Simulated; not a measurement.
CH10N2OSi

```xyz
15

Si   -0.3596   -0.6687    0.1762
N     1.5697   -1.2443    0.2718
H    -0.5848   -2.1909    0.2250
H    -1.1609   -0.3834    1.4245
N    -0.9581   -0.5251   -1.4287
H     2.1659   -0.4226    0.2787
O     0.4273    0.8778    0.2338
C    -0.3425    2.0195    0.4507
H     1.7571   -1.8124   -0.5477
H     1.7397   -1.8144    1.0931
H    -1.5325   -1.2435   -1.8344
H    -1.0553    0.3639   -1.8899
H    -0.7772    2.4093   -0.4814
H     0.2827    2.8093    0.8799
H    -1.1711    1.8255    1.1485
```

The product side of a reaction path; geometry: PBE0-D4/def2-TZVP.

The calculation used RKS PBE0-D4/def2-TZVPP.

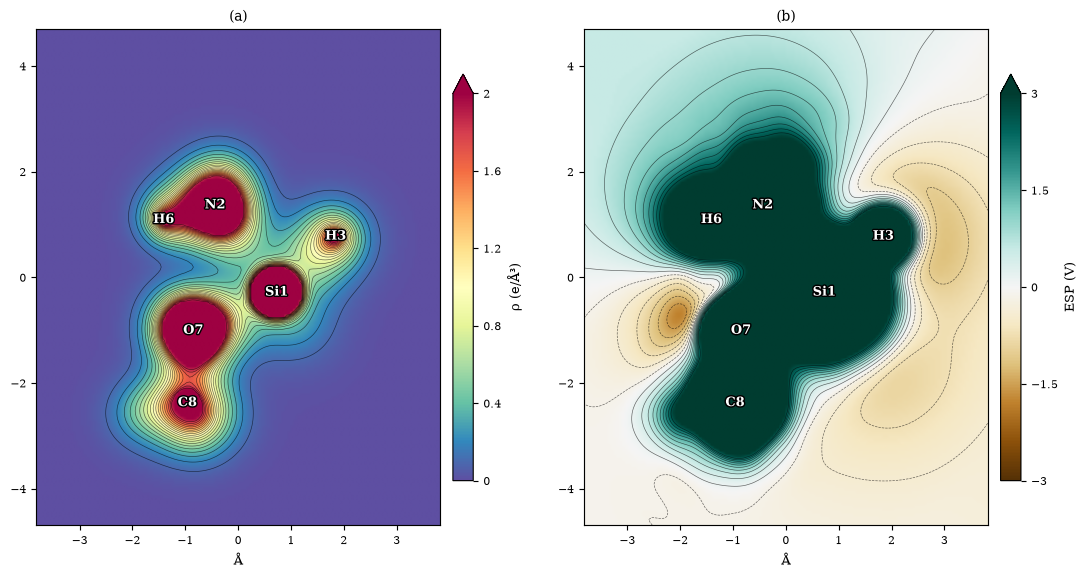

Figure 1. (a) electron density; (b) electrostatic potential on the plane of atoms N2, Si1 and O7.

**Describe what can be read from this map.**

The section cuts through Si, N, H, O and C sites.
C–O (1.39 Å): the density is about 2.1 e/Å³ at the midpoint, with its minimum of 1.8 e/Å³ about 0.5 Å from C.
Si–O (1.74 Å): ρ at the midpoint is about 0.99 e/Å³.
N–H (1.02 Å): the density is about 3 e/Å³ at the midpoint.
Si–H (1.54 Å): the density is about 0.74 e/Å³ at the midpoint.
In this plane, outside the dense part of the molecule, the potential is most negative (−1.8 V) near O7.

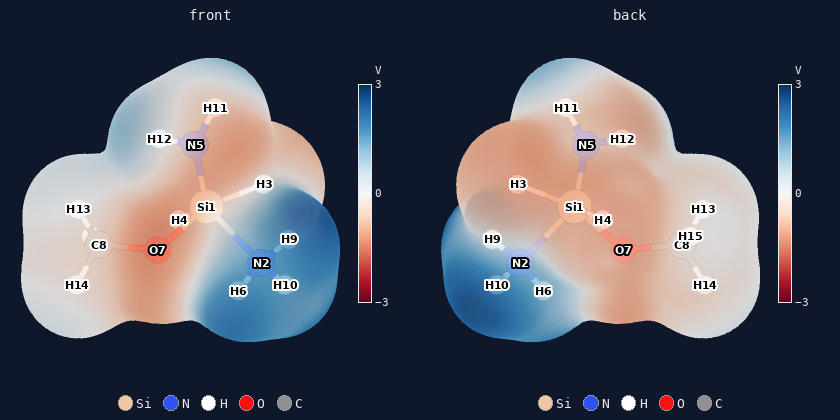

Figure 2. The electrostatic potential painted on the density surface at 0.002 e/bohr³, seen from the front and from behind; the colour scale runs from red (negative) to blue (positive).

**Describe the electrostatic potential map.**

The most negative region (about −1.3 V) lies over O7, the most positive (about +2.6 V) over H9 and H10. O7 is a likely acceptor of a hydrogen bond.

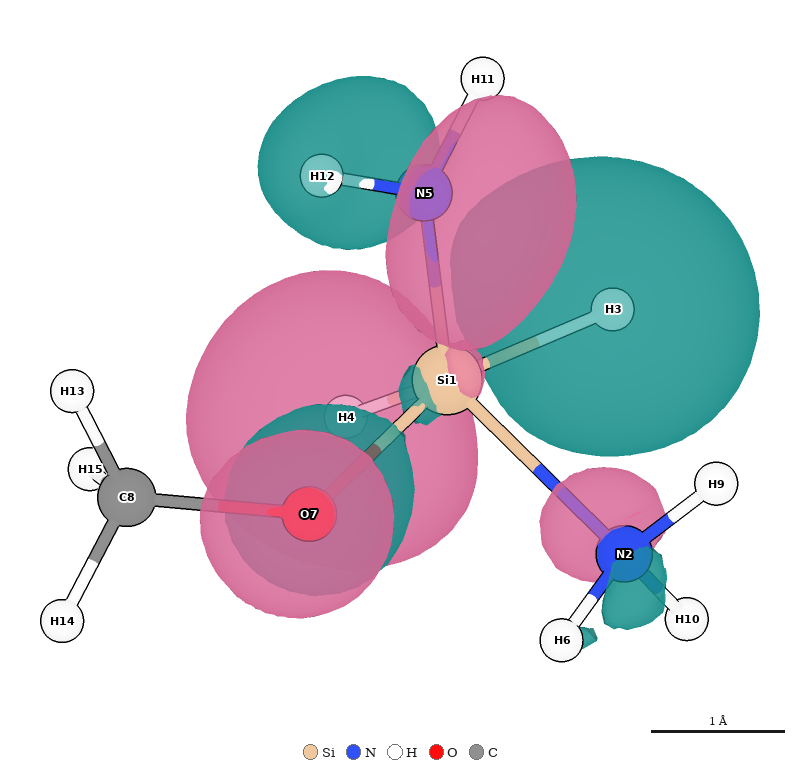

Figure 3. The HOMO at ±0.1 Å⁻³ᐟ² (teal and pink are the two phases), seen across its widest extent.

**What is the character of this orbital?**

It lies mainly on Si1 (about 20 %), H3 (about 20 %), H4 (about 20 %), N5 (about 15 %) and O7 (about 10 %). Its energy is −6.47 eV.

Time and hardware: the PBE0-D4/def2-TZVPP run behind this (15 atoms in its input) needed 2.2 s on 8 threads of Arm Neoverse V2. Launch command: `dft run in.yaml --threads 8 --pin off --events-out ev --progress --plain --max-ram 19148MiB`. The host was shared, so the time is rough. The program was a development build.
